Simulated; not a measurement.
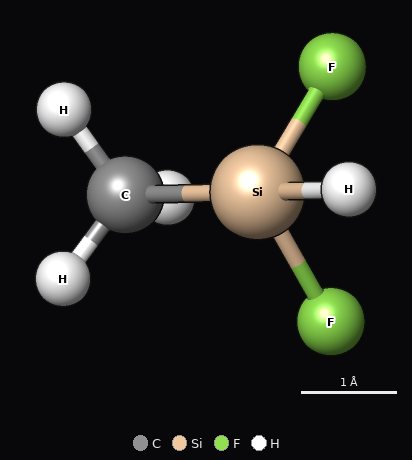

*The structure as given in the input (ball-and-stick view, seen at a tilt).*

## Single-point calculation, with input and output: CH₄F₂Si (charge −1)

CH₄F₂Si, charge −1, multiplicity 2, computed with B2PLYP/def2-SVP, UKS.

The geometry was optimised with PBE0/def2-SVP.

Input
```yaml
crystal:
  periodic: [false, false, false]
  atoms:
    - {symbol: C, position_ang: [-0.391708, 0.969720, -0.247311]}
    - {symbol: Si, position_ang: [0.113825, -0.778160, 0.527907]}
    - {symbol: F, position_ang: [1.761503, -0.452518, 0.406200]}
    - {symbol: F, position_ang: [-0.289845, -1.615025, -0.876501]}
    - {symbol: H, position_ang: [0.115496, 1.146296, -1.218565]}
    - {symbol: H, position_ang: [-0.121153, 1.795378, 0.435535]}
    - {symbol: H, position_ang: [-1.482532, 1.024311, -0.415552]}
    - {symbol: H, position_ang: [0.386514, -2.147002, 1.332386]}
basis:
  gaussian: {orbitals: def2-SVP}
correlation: {frozen_orbitals: {C: 1, F: 1, H: 0, Si: 5}}
hamiltonian: {xc: {name: B2PLYP}}
total_charge: -1
magnetization: {spin_polarized: true, initial_magnetization: 1}
```

Hardware: 1 thread of Arm Neoverse V1, 24 GiB of memory available, shared host.

Run as:
```bash
dft run molecule.yaml --threads 1 --pin off --max-ram 3480MiB --events-out events.jsonl --progress --plain --runs-dir runs
```

The program's output
```
Functional definition: B2PLYP
  name "B2PLYP"
  parameter a = 0.53
  parameter c = 0.27
  exchange = (1 - a)*b88_x + a*exact_x
  correlation = (1 - c)*lyp_c + c*(mp2_os + mp2_ss)
776 factors; integrals over basis functions are off by at most 1.1e-3 eV
mean field evaluation 1: about -14391.9713 eV, gradient 1.8e1 eV
mean field evaluation 2: about -14391.9847 eV, gradient 1.8e1 eV
mean field evaluation 4: about -14393.6227 eV, gradient 1.6e0 eV
mean field evaluation 8: about -14393.6430 eV, gradient 1.7e-1 eV
mean field evaluation 16: about -14393.6433 eV, gradient 1.6e-4 eV
mean field -14393.64330205 eV, -528.9566349884 hartree, gradient 1.8e-6 eV, S^2 0.755036; 0 other end points of the search recorded, 0 dependent functions left out
8 core orbitals not correlated: weight in the atoms' cores, before any rotation towards them, 1.000 or more for the frozen orbitals, at most 0.000 for the correlated occupied ones
reference -14393.64343685 eV, -528.9566399424 hartree; 14, 13 occupied and 58, 59 virtual orbitals, 776 factors
second order -20.24914339 eV of doubles, -0.00000000 eV of singles
Total energy: -14399.11070557 eV, -529.1575583618 hartree
```

Key numbers

| quantity | value |
| --- | --- |
| outcome | converged |
| total energy | −529.157558 hartree |
| SCF energy | −528.956640 hartree |
| basis functions | 80 |
| ⟨S²⟩ | 0.755 |
| SCF solution under orbital rotations | stable |
| wall time | 5.1 s |
| peak memory | 0.19 GiB |
